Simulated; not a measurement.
# Hg3W: one candidate of a structure search

Where does this trial cell of Hg3W go when cell and atoms are let free?

Program: an electronic-structure code. Level of theory: DFT PBE, scalar-relativistic, plane waves, PAW. These are calculated values, not measurements.

### Step 1. Starting point

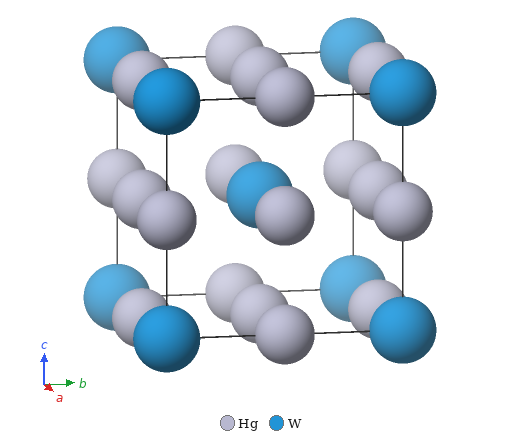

The starting structure, seen slightly off an axis (mercury light grey, tungsten blue). Atoms on the faces are drawn again on the opposite ones. The cell drawn here is the conventional one.

Coordinates:

```
Hg W
1.0
    -3.00613    3.00613    3.00613
     3.00613   -3.00613    3.00613
     3.00613    3.00613   -3.00613
Hg W
3 1
Direct
  0.00000 0.50000 0.50000
  0.50000 0.00000 0.50000
  0.50000 0.50000 0.00000
  0.00000 0.00000 0.00000
```

The cell is invented: random cell by space group and Wyckoff sites (Im-3m, No. 229). Lengths come from tabulated atomic sizes and are only a guess.

### Step 2. Probe: one point on a coarse mesh

The input, input.yaml:

```yaml
crystal:
  lattice:
    - [-3.00612544, 3.00612544, 3.00612544]
    - [3.00612544, -3.00612544, 3.00612544]
    - [3.00612544, 3.00612544, -3.00612544]
  atoms:
    - { symbol: Hg, position: [0.0, 0.5, 0.5] }
    - { symbol: Hg, position: [0.5, 0.0, 0.5] }
    - { symbol: Hg, position: [0.5, 0.5, 0.0] }
    - { symbol: W, position: [0.0, 0.0, 0.0] }
basis:
  ecutwfc: 420
kpoints:
  mp_grid: { grid: [4, 4, 4] }
hamiltonian:
  xc: pbe
scf:
  occupations: { method: gaussian, width: 0.1 }
  lower_state_search: "off"
output:
  forces: true
  stress: true
  eigenvalues: true
```

On the command line:

```console
> dft run input.yaml --threads 1 --pin off --max-ram 2560MiB --backend cpu --events-out ev --progress --plain --runs-dir out
```

Output, shortened:

```text
Warning: RAYON_NUM_THREADS=1 ignored (pool sized by the plan → 1); use --threads N
[...]
Pseudopotentials: kind: paw
Pseudopotential: Hg, paw, valence charge 20, recommended cutoff 420 eV (normal), Hg.paw
Pseudopotential: W, paw, valence charge 14, recommended cutoff 420 eV (normal), W.paw
Functional definition: PBE
[...]
Crystal: 4 atoms, lattice volume = 108.663 Å³
Basis set: ecut = 420 eV, 2123 PW (Γ), exchange–correlation on 72×72×72 points (8 copies of the dense FFT grid, shifted against one another)
Bands: 45, of which v1, the nominal top of the filled ones, is band 37 counted from 1 (36 counted from 0)
Symmetry: 48 space group operations
Space group: Im-3m (ITA 229), of the structure as read, at distance tolerance 4.8e-5 Å
[...]
SCF converged after 7 iterations
Free energy (F): -51819.595387 eV
[...]
E sigma→0 (E₀):  -51819.576824 eV
Entropy (-TS):   -0.037127 eV (-9.282 meV/atom)
Fermi energy:    12.010836 eV
[...]
--- Forces (eV/Å), atoms counted from 1 ---
  atom   1  Hg     0.00000000    -0.00000000    -0.00000000
  atom   2  Hg     0.00000000    -0.00000000    -0.00000000
  atom   3  Hg     0.00000000    -0.00000000     0.00000000
  atom   4  W     -0.00000000     0.00000000     0.00000000
[...]
--- Stress (GPa, compression-positive) ---
       -6.654383      -0.000000       0.000000
       -0.000000      -6.654383      -0.000000
       -0.000000       0.000000      -6.654383
  P = ⅓ Tr σ = -6.6544 GPa (-66.544 kbar)
--- Band table (eV; the first three rows and the last of 8) ---
[...]
```

It took 2.1 s on 1 thread of Intel Xeon at 2.80GHz (Skylake/Cascade Lake), shared host; peak memory 0.42 GiB.

Read-out: pressure -6.7 GPa, largest force 0.00 eV/Å, gap on this mesh none (metal). A cheap, loose relaxation comes first.

### Step 3. Rough relaxation on the coarse mesh

Edit input.yaml of step 2 so:

```diff
@@ -23 +23,6 @@
   eigenvalues: true
+relax:
+  adjacent_minimum: "off"
+  f_tol: 0.04
+  max_steps: 70
+  cell: { stress_tol: 0.4 }
```

On the command line:

```console
> dft run input.yaml --threads 1 --pin off --max-ram 2560MiB --backend cpu --events-out ev --progress --plain --runs-dir out
```

Output:

```text
Warning: RAYON_NUM_THREADS=1 ignored (pool sized by the plan → 1); use --threads N
Engine: dft, x86_64-unknown-linux-gnu
Pseudopotentials: kind: paw
Pseudopotential: Hg, paw, valence charge 20, recommended cutoff 420 eV (normal), Hg.paw
Pseudopotential: W, paw, valence charge 14, recommended cutoff 420 eV (normal), W.paw
Functional definition: PBE
  parameter kappa = 0.804
  parameter beta = 0.06672455060314922
  exchange = pbe_x(kappa = kappa, mu = beta*pi^2/3)
  correlation = pbe_c(beta = beta)
Crystal: 4 atoms, lattice volume = 108.663 Å³
Basis set: ecut = 420 eV, 2123 PW (Γ), exchange–correlation on 72×72×72 points (8 copies of the dense FFT grid, shifted against one another)
Bands: 45, of which v1, the nominal top of the filled ones, is band 37 counted from 1 (36 counted from 0)
Symmetry: 48 space group operations
Space group: Im-3m (ITA 229), of the structure as read, at distance tolerance 4.8e-5 Å
k-points: 8 of 64
Non-local potential: Hg, projectors of the file, l = 0: 3, l = 1: 2, l = 2: 2, l = 3: 1
Non-local potential: W, projectors of the file, l = 0: 3, l = 1: 2, l = 2: 2, l = 3: 1
PAW form: soft (Blöchl's): semilocal exchange-correlation on the pseudo side does not see the compensation charge
PAW one-centre angular grid: Hg, 590 points (default); XC on 64 Gauss nodes
PAW one-centre angular grid: W, 590 points (default); XC on 64 Gauss nodes
Initial density: superposition of atomic densities (neutral atoms: chi_scale 0, normalization atom), corrected by the library's trained network
Initial wavefunctions: pseudopotential atomic-orbital guess
Functional: x = pbe(κ = 0.804, μ = 0.2195149727645171), c = pbe(β = 0.06672455060314922)
SCF iter   1: F=—  HF=-51819.601624 eV  |F-HF|=—  |Δ(HF+E_count)|=         —  Δρ=4.64e-3  dr2=6.60e-2  ethr=1.77e-3  ⟨swp⟩=5.5  Hψ=1196  notcnv=0  defer=2
preconditioner: auto → Kerker (q_TF=auto, 2.559 Å⁻¹)  [metal: Δε(μ)=0.019 eV  Ē_g=8.340 eV  σ=0.100 eV  W_gap=0.11  n_scr=18 (ndim 8)  ℏωp=23.1 eV  f_vac=0.008  D(μ)=7.35/eV (n_scr^D=78)]
SCF iter   2: F=—  HF=-51819.598429 eV  |F-HF|=—  |Δ(HF+E_count)|=   3.20e-3  Δρ=2.98e-3  dr2=2.76e-2  ethr=8.92e-5  ⟨swp⟩=1.0  Hψ=424  notcnv=0  defer=2
SCF iter   3: F=—  HF=-51819.595315 eV  |F-HF|=—  |Δ(HF+E_count)|=   3.11e-3  Δρ=6.12e-4  dr2=4.57e-4  ethr=3.73e-5  ⟨swp⟩=2.0  Hψ=377  notcnv=0  defer=2
SCF iter   4: F=—  HF=-51819.595388 eV  |F-HF|=—  |Δ(HF+E_count)|=   7.31e-5  Δρ=2.35e-4  dr2=1.42e-4  ethr=6.17e-7  ⟨swp⟩=2.0  Hψ=483  notcnv=0  defer=2
SCF iter   5: F=—  HF=-51819.595390 eV  |F-HF|=—  |Δ(HF+E_count)|=   1.85e-6  Δρ=6.81e-5  dr2=8.05e-6  ethr=1.92e-7  ⟨swp⟩=2.0  Hψ=397  notcnv=0  defer=2
SCF iter   6: F=—  HF=-51819.595387 eV  |F-HF|=—  |Δ(HF+E_count)|=   3.08e-6  Δρ=1.60e-5  dr2=5.18e-7  ethr=1.09e-8  ⟨swp⟩=2.2  Hψ=477  notcnv=0  defer=2
SCF iter   7: F=-51819.595387 eV  HF=-51819.595387 eV  |F-HF|=3.99e-9  |Δ(HF+E_count)|=   2.26e-7  Δρ=4.14e-6  dr2=2.45e-8  ethr=1.35e-10  ⟨swp⟩=9.4  Hψ=1442  notcnv=0
SCF 1 converged in 7 iterations: F = -51819.595387 eV  dr2 = 2.45e-8
relax step   1: F+E_penalty+E_count = -51819.59538716 eV  Δ(F+E_penalty+E_count) = +0.000e0 eV  max|allowed force component| = 1.569e-28 eV/Å  Δτ_max = 0.0000 Å  P = -6.654 GPa  Ω = 108.663 Å³  (7 SCF iters, dr2 threshold 1.00e-7 eV, accepted)
Crystal: 4 atoms, lattice volume = 93.533 Å³
Basis set: ecut = 420 eV, 1865 PW (Γ), exchange–correlation on 72×72×72 points (8 copies of the dense FFT grid, shifted against one another)
Initial density: handed on by an earlier stage of this run
Initial wavefunctions: those handed on with the density
iter 1 solved again at ethr=3.69e-4 eV; its pass at ethr=3.10e-3 eV (dr2=2.73e-1 eV) is discarded
SCF iter   1: F=—  HF=-51819.954177 eV  |F-HF|=—  |Δ(HF+E_count)|=         —  Δρ=1.10e-2  dr2=2.78e-1  ethr=3.69e-4  ⟨swp⟩=1.2  Hψ=1539  notcnv=0
preconditioner: auto → Kerker (q_TF=auto, 2.624 Å⁻¹)  [metal: Δε(μ)=0.037 eV  Ē_g=8.956 eV  σ=0.100 eV  W_gap=0.20  n_scr=18 (ndim 8)  ℏωp=24.9 eV  f_vac=0.000  D(μ)=8.74/eV (n_scr^D=134)]
SCF iter   2: F=—  HF=-51819.923810 eV  |F-HF|=—  |Δ(HF+E_count)|=   3.04e-2  Δρ=5.63e-3  dr2=7.58e-2  ethr=3.69e-4  ⟨swp⟩=1.0  Hψ=360  notcnv=0
SCF iter   3: F=—  HF=-51819.912741 eV  |F-HF|=—  |Δ(HF+E_count)|=   1.11e-2  Δρ=1.27e-3  dr2=2.19e-3  ethr=1.02e-4  ⟨swp⟩=1.8  Hψ=407  notcnv=0
SCF iter   4: F=—  HF=-51819.912676 eV  |F-HF|=—  |Δ(HF+E_count)|=   6.51e-5  Δρ=2.10e-4  dr2=4.03e-5  ethr=2.96e-6  ⟨swp⟩=2.4  Hψ=609  notcnv=0
SCF iter   5: F=—  HF=-51819.912669 eV  |F-HF|=—  |Δ(HF+E_count)|=   6.24e-6  Δρ=6.93e-5  dr2=5.41e-6  ethr=5.45e-8  ⟨swp⟩=2.1  Hψ=508  notcnv=0
SCF iter   6: F=—  HF=-51819.912670 eV  |F-HF|=—  |Δ(HF+E_count)|=   1.46e-7  Δρ=2.56e-5  dr2=7.05e-7  ethr=7.31e-9  ⟨swp⟩=2.0  Hψ=522  notcnv=0
SCF iter   7: F=-51819.912670 eV  HF=-51819.912670 eV  |F-HF|=4.30e-9  |Δ(HF+E_count)|=   2.55e-8  Δρ=8.86e-6  dr2=6.36e-8  ethr=5.41e-10  ⟨swp⟩=7.1  Hψ=1399  notcnv=0
SCF 2 converged in 7 iterations: F = -51819.912670 eV  dr2 = 6.36e-8
relax step   2: F+E_penalty+E_count = -51819.91266964 eV  Δ(F+E_penalty+E_count) = -3.173e-1 eV  max|allowed force component| = 3.817e-28 eV/Å  Δτ_max = 0.0000 Å  P = +1.527 GPa  Ω = 93.533 Å³  energy of the carried Pulay correction = +4.130e-3 eV  (7 SCF iters, dr2 threshold 4.00e-7 eV, accepted)
Crystal: 4 atoms, lattice volume = 96.027 Å³
iter 1 solved again at ethr=1.46e-5 eV; its pass at ethr=3.10e-3 eV (dr2=1.08e-2 eV) is discarded
SCF iter   1: F=—  HF=-51819.921286 eV  |F-HF|=—  |Δ(HF+E_count)|=         —  Δρ=2.05e-3  dr2=1.03e-2  ethr=1.46e-5  ⟨swp⟩=1.6  Hψ=1494  notcnv=0
preconditioner: auto → Kerker (q_TF=auto, 2.612 Å⁻¹)  [metal: Δε(μ)=0.075 eV  Ē_g=8.983 eV  σ=0.100 eV  W_gap=0.40  n_scr=18 (ndim 8)  ℏωp=24.6 eV  f_vac=0.000  D(μ)=6.59/eV (n_scr^D=78)]
SCF iter   2: F=—  HF=-51819.920032 eV  |F-HF|=—  |Δ(HF+E_count)|=   1.25e-3  Δρ=1.09e-3  dr2=3.23e-3  ethr=1.39e-5  ⟨swp⟩=1.0  Hψ=360  notcnv=0
SCF iter   3: F=—  HF=-51819.919497 eV  |F-HF|=—  |Δ(HF+E_count)|=   5.35e-4  Δρ=2.10e-4  dr2=4.48e-5  ethr=4.36e-6  ⟨swp⟩=1.9  Hψ=397  notcnv=0
SCF iter   4: F=—  HF=-51819.919486 eV  |F-HF|=—  |Δ(HF+E_count)|=   1.11e-5  Δρ=4.70e-5  dr2=2.29e-6  ethr=6.05e-8  ⟨swp⟩=2.2  Hψ=536  notcnv=0
iter 5 did not close the SCF: its close was put off for the readings that it lacked (scf_convergence_deferred on its scf_iter line)
SCF iter   5: F=-51819.919486 eV  HF=-51819.919486 eV  |F-HF|=1.01e-7  |Δ(HF+E_count)|=   3.57e-7  Δρ=1.58e-5  dr2=3.09e-7  ethr=3.10e-9  ⟨swp⟩=2.0  Hψ=521  notcnv=0
SCF iter   6: F=-51819.919486 eV  HF=-51819.919486 eV  |F-HF|=3.36e-9  |Δ(HF+E_count)|=   1.36e-8  Δρ=4.22e-6  dr2=2.18e-8  ethr=4.17e-10  ⟨swp⟩=2.5  Hψ=1219  notcnv=0
SCF 3 converged in 6 iterations: F = -51819.919486 eV  dr2 = 2.18e-8
relax step   3: F+E_penalty+E_count = -51819.91948577 eV  Δ(F+E_penalty+E_count) = -6.816e-3 eV  max|allowed force component| = 3.650e-29 eV/Å  Δτ_max = 0.0000 Å  P = -0.505 GPa  Ω = 96.027 Å³  energy of the carried Pulay correction = +3.407e-3 eV  (6 SCF iters, dr2 threshold 4.00e-7 eV, accepted)
Crystal: 4 atoms, lattice volume = 95.395 Å³
iter 1 solved again at ethr=6.15e-7 eV; its pass at ethr=3.10e-3 eV (dr2=4.55e-4 eV) is discarded
SCF iter   1: F=—  HF=-51819.920796 eV  |F-HF|=—  |Δ(HF+E_count)|=         —  Δρ=4.97e-4  dr2=5.77e-4  ethr=6.15e-7  ⟨swp⟩=2.0  Hψ=1470  notcnv=0
preconditioner: auto → Kerker (q_TF=auto, 2.615 Å⁻¹)  [metal: Δε(μ)=0.076 eV  Ē_g=8.980 eV  σ=0.100 eV  W_gap=0.41  n_scr=18 (ndim 8)  ℏωp=24.6 eV  f_vac=0.000  D(μ)=6.77/eV (n_scr^D=78)]
SCF iter   2: F=—  HF=-51819.920727 eV  |F-HF|=—  |Δ(HF+E_count)|=   6.94e-5  Δρ=2.58e-4  dr2=1.73e-4  ethr=6.15e-7  ⟨swp⟩=1.0  Hψ=360  notcnv=0
SCF iter   3: F=—  HF=-51819.920711 eV  |F-HF|=—  |Δ(HF+E_count)|=   1.57e-5  Δρ=4.81e-5  dr2=3.53e-6  ethr=2.34e-7  ⟨swp⟩=1.9  Hψ=383  notcnv=0
iter 4 did not close the SCF: its close was put off for the readings that it lacked (scf_convergence_deferred on its scf_iter line)
SCF iter   4: F=-51819.920711 eV  HF=-51819.920711 eV  |F-HF|=7.07e-8  |Δ(HF+E_count)|=   4.82e-7  Δρ=1.49e-5  dr2=1.96e-7  ethr=4.77e-9  ⟨swp⟩=2.1  Hψ=479  notcnv=0
iter 5 did not close the SCF: its close was put off for the readings that it lacked (scf_convergence_deferred on its scf_iter line)
SCF iter   5: F=-51819.920711 eV  HF=-51819.920711 eV  |F-HF|=3.21e-9  |Δ(HF+E_count)|=   3.90e-8  Δρ=3.73e-6  dr2=1.74e-8  ethr=2.65e-10  ⟨swp⟩=2.0  Hψ=528  notcnv=0
SCF iter   6: F=-51819.920711 eV  HF=-51819.920711 eV  |F-HF|=2.47e-10  |Δ(HF+E_count)|=  3.20e-10  Δρ=9.23e-7  dr2=9.66e-10  ethr=2.35e-11  ⟨swp⟩=1.8  Hψ=962  notcnv=0
SCF 4 converged in 6 iterations: F = -51819.920711 eV  dr2 = 9.66e-10
relax step   4: F+E_penalty+E_count = -51819.92071075 eV  Δ(F+E_penalty+E_count) = -1.225e-3 eV  max|allowed force component| = 2.619e-29 eV/Å  Δτ_max = 0.0000 Å  P = -0.020 GPa  Ω = 95.395 Å³  energy of the carried Pulay correction = +3.589e-3 eV  (6 SCF iters, dr2 threshold 4.00e-7 eV, accepted)
Initial wavefunctions: pseudopotential atomic-orbital guess (no wavefunctions were taken with the density)
iter 1 solved again at ethr=1.00e-7 eV; its pass at ethr=3.10e-3 eV (dr2=7.41e-5 eV) is discarded
SCF iter   1: F=—  HF=-51819.917028 eV  |F-HF|=—  |Δ(HF+E_count)|=         —  Δρ=3.17e-4  dr2=1.55e-5  ethr=1.00e-7  ⟨swp⟩=3.0  Hψ=2103  notcnv=0
preconditioner: auto → Kerker (q_TF=auto, 2.615 Å⁻¹)  [metal: Δε(μ)=0.076 eV  Ē_g=8.988 eV  σ=0.100 eV  W_gap=0.40  n_scr=18 (ndim 8)  ℏωp=24.6 eV  f_vac=0.000  D(μ)=6.73/eV (n_scr^D=78)]
SCF iter   2: F=—  HF=-51819.917039 eV  |F-HF|=—  |Δ(HF+E_count)|=   1.07e-5  Δρ=1.64e-4  dr2=3.85e-6  ethr=2.09e-8  ⟨swp⟩=2.0  Hψ=642  notcnv=0
SCF iter   3: F=—  HF=-51819.917039 eV  |F-HF|=—  |Δ(HF+E_count)|=   7.90e-7  Δρ=2.08e-5  dr2=1.14e-7  ethr=5.20e-9  ⟨swp⟩=2.6  Hψ=690  notcnv=0
iter 4 did not close the SCF: its close was put off for the readings that it lacked (scf_convergence_deferred on its scf_iter line)
SCF iter   4: F=-51819.917039 eV  HF=-51819.917039 eV  |F-HF|=1.96e-10  |Δ(HF+E_count)|=   6.20e-8  Δρ=1.39e-6  dr2=1.33e-9  ethr=1.54e-10  ⟨swp⟩=2.0  Hψ=510  notcnv=0
iter 5 did not close the SCF: its close was put off for the readings that it lacked (scf_convergence_deferred on its scf_iter line)
SCF iter   5: F=-51819.917039 eV  HF=-51819.917039 eV  |F-HF|=7.28e-12  |Δ(HF+E_count)|=  5.02e-10  Δρ=2.50e-7  dr2=7.98e-11  ethr=1.80e-12  ⟨swp⟩=2.2  Hψ=610  notcnv=0
SCF iter   6: F=-51819.917039 eV  HF=-51819.917039 eV  |F-HF|=7.28e-12  |Δ(HF+E_count)|=  2.18e-11  Δρ=1.06e-7  dr2=1.66e-11  ethr=1.00e-12  ⟨swp⟩=2.1  Hψ=929  notcnv=0
SCF 5 converged in 6 iterations: F = -51819.917039 eV  dr2 = 1.66e-11
relax step   5: F+E_penalty+E_count = -51819.91703948 eV  Δ(F+E_penalty+E_count) = +3.671e-3 eV  max|allowed force component| = 3.535e-29 eV/Å  Δτ_max = 0.0000 Å  P = -0.026 GPa  Ω = 95.395 Å³  stress off target by 2.55e-2 GPa  SCF on the basis re-selected at this cell (its energy is not comparable with the rows above)  (6 SCF iters)
basis re-selected at this cell: Δ(F+E_penalty+E_count) = +3.671e-3 eV, ΔP = -0.005 GPa vs the last step (what re-selecting the basis moved, of the pressure what is left beyond the Pulay correction that the steps carried, after the strain that the cell walked since its last selection, with what the two solves' SCF thresholds leave and, on support functions, any second-order correction that the steps lacked; it is no measure of the basis error at this ecutwfc). This SCF's stress stands 2.55e-2 GPa from its target on what of the cell is left free (relax.cell.stress_tol is 4.00e-1 GPa) and its largest allowed force component is 3.54e-29 eV/Å (relax.f_tol is 4.00e-2 eV/Å): within both
SCF converged after 6 iterations
Free energy (F): -51819.917039 eV
Harris-Foulkes:  -51819.917039 eV  (|F-HF|=7.28e-12)
Internal energy: -51819.883399 eV  (E = F + TS)
E sigma→0 (E₀):  -51819.900219 eV
Entropy (-TS):   -0.033640 eV (-8.410 meV/atom)
Fermi energy:    14.410496 eV
--- Per-component energies (eV) ---
  E_band       = -1386.683801
  E_kinetic    = 2254.230696
  E_local      = -8923.850441  (includes V_loc(G=0)·N_el)
  E_nonlocal   = 217.632141
  E_hartree    = 3766.533158
  E_xc         = -924.951071
  E_vxc        = -1021.599341  (∫ρ·V_xc dr)
  E_paw        = -38393.792608  (= ΣΔE_a)
  E_vpaw       = -1446.166278  (= ΣTr[D̂ρ^β])
  E_aug_tail   = 0.002783  (compensation charges beyond the density's cutoff)
  E_ewald      = -9815.688057
  E_smearing   = -0.033640  (= −TS)
  E_closure    = -0.000000  (closes the sum)
  Σ components = -51819.917039   (vs F -51819.917039, Δ=0.00e0)
--- Forces (eV/Å), atoms counted from 1 ---
  atom   1  Hg    -0.00000000    -0.00000000     0.00000000
  atom   2  Hg     0.00000000    -0.00000000     0.00000000
  atom   3  Hg     0.00000000     0.00000000    -0.00000000
  atom   4  W      0.00000000     0.00000000     0.00000000
  max |Σ_I F_I| component: 9.09e-29 eV/Å
--- Stress (GPa, compression-positive) ---
       -0.025512      -0.000000      -0.000000
        0.000000      -0.025512      -0.000000
       -0.000000      -0.000000      -0.025512
  P = ⅓ Tr σ = -0.0255 GPa (-0.255 kbar)
--- Band table (eV; the first three rows and the last of 8) ---
  k-point 0: bands = ["-100.5743", "-100.5704", "-100.5704", "-59.9685", "-49.0375", "-49.0375", "-49.0375", "-49.0281", "-49.0281", "-49.0281", "-48.9571", "-48.9571", "-48.9571", "-24.1573", "-24.1573", "-24.1573", "5.6403", "6.1359", "6.1359", "6.4696", "6.4696", "6.4696", "6.6727", "7.4753", "7.4753", "7.8611", "7.8611", "7.8611", "8.3304", "8.3304", "8.3304", "9.3454", "13.5266", "13.5266", "14.5364", "14.5364", "14.5364", "15.9238", "15.9238", "15.9238", "16.8172", "16.8172", "16.8172", "18.3875", "18.3875"]
  k-point 1: bands = ["-100.5738", "-100.5709", "-100.5704", "-59.9685", "-49.0376", "-49.0283", "-49.0281", "-49.0279", "-49.0257", "-49.0256", "-48.9690", "-48.9689", "-48.9573", "-24.1591", "-24.1587", "-24.1575", "6.0921", "6.4437", "6.4583", "6.6371", "6.6894", "6.7659", "6.8274", "7.4706", "7.5630", "7.7389", "7.7526", "7.7657", "8.1227", "8.2407", "8.2578", "8.7877", "11.4209", "13.0681", "13.7521", "13.8027", "14.4381", "14.5418", "14.8904", "16.5703", "16.7943", "17.1998", "17.8561", "20.0652", "21.1121"]
  k-point 2: bands = ["-100.5730", "-100.5717", "-100.5704", "-59.9685", "-49.0376", "-49.0282", "-49.0278", "-49.0278", "-48.9976", "-48.9976", "-48.9975", "-48.9970", "-48.9574", "-24.1608", "-24.1600", "-24.1577", "6.2097", "6.8818", "6.9632", "7.1206", "7.2329", "7.2377", "7.3527", "7.3661", "7.4634", "7.4870", "7.5440", "7.5532", "8.1748", "8.2176", "8.2239", "8.6452", "8.6891", "12.4573", "13.2744", "13.2791", "13.5298", "14.1993", "14.5668", "16.3073", "17.3359", "17.3916", "20.7673", "20.7788", "21.0966"]
  k-point 7: bands = ["-100.5730", "-100.5730", "-100.5691", "-59.9685", "-49.0396", "-49.0396", "-49.0396", "-49.0258", "-49.0258", "-49.0258", "-48.9573", "-48.9573", "-48.9573", "-24.1579", "-24.1579", "-24.1579", "6.1872", "6.2710", "6.2710", "6.6926", "6.7920", "6.7920", "6.7920", "7.5481", "7.5481", "7.7225", "7.7225", "7.7225", "8.3223", "8.3223", "8.3223", "10.8344", "10.8344", "12.6206", "12.6206", "12.6206", "13.4780", "14.7917", "14.7917", "14.7917", "17.0193", "17.0193", "20.2831", "20.2831", "20.2831"]
--- Relaxed structure (4 steps of the walk, 4 accepted, 1 SCFs on fresh bases) ---
  F+E_penalty+E_count = -51819.91703948 eV   max|allowed force component| = 3.535e-29 eV/Å   (the final SCF, on the basis selected at the relaxed cell)
  cell:  # Å, volume = 95.3953 Å³
    - [-2.878429489406412, 2.878429489406412, 2.878429489406412]
    - [2.878429489406412, -2.878429489406412, 2.878429489406412]
    - [2.878429489406412, 2.878429489406412, -2.878429489406412]
  atoms:
    - { symbol: Hg, position: [-8.005237728460499e-35, 0.5, 0.5] }
    - { symbol: Hg, position: [0.5, 4.076117279964625e-34, 0.5] }
    - { symbol: Hg, position: [0.5, 0.5, 3.763966422354621e-34] }
    - { symbol: W, position: [2.402506959733442e-34, -2.135561741996946e-33, -1.1371866276162094e-33] }
```

Run time: 11 s. Hardware: 1 thread of Intel Xeon at 2.80GHz (Skylake/Cascade Lake), shared host; peak memory 0.43 GiB.

The steps of the relaxation:

| step | E - E(step 1) (eV/cell) | largest force component (eV/Å) | pressure (GPa) | volume (Å³) |
| --- | --- | --- | --- | --- |
| 1 | 0.0000 | 0.0000 | -6.65 | 108.66 |
| 2 | -0.3173 | 0.0000 | 1.53 | 93.53 |
| 3 | -0.3241 | 0.0000 | -0.50 | 96.03 |
| 4 | -0.3253 | 0.0000 | -0.02 | 95.40 |
| 5 | -0.3217 | 0.0000 | -0.03 | 95.40 |

Step 1 is the start. Step 5 repeats the geometry before it on a plane-wave basis chosen anew for that cell, so its energy need not be comparable with the rows above.

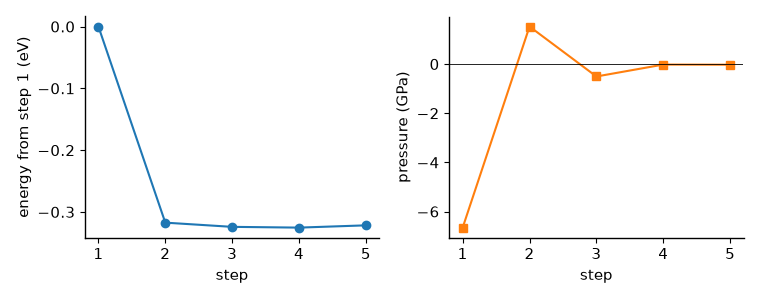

Energy and pressure along the relaxation.

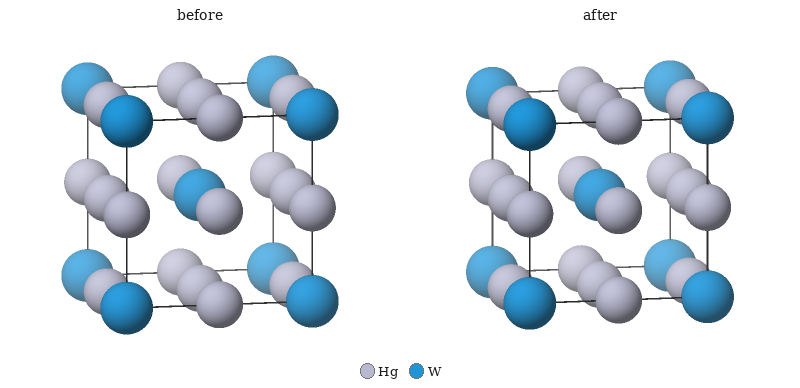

The structure before (left) and after (right) the relaxation, drawn at the same scale.

Lengths and angles in the start's conventional setting:

|  | before | after | change |
| --- | --- | --- | --- |
| a (Å) | 6.012 | 5.757 | -4.2 % |
| b (Å) | 6.012 | 5.757 | -4.2 % |
| c (Å) | 6.012 | 5.757 | -4.2 % |
| volume (Å³/atom) | 27.17 | 23.85 | -12.2 % |
| shortest distance (Å) | 3.006 | 2.878 | -4.2 % |
| space group (0.01 Å) | Im-3m | Im-3m | same |

The run keeps the 48 symmetry operations of the start, so it could not have lowered the symmetry.

[end of part 1 of 2]
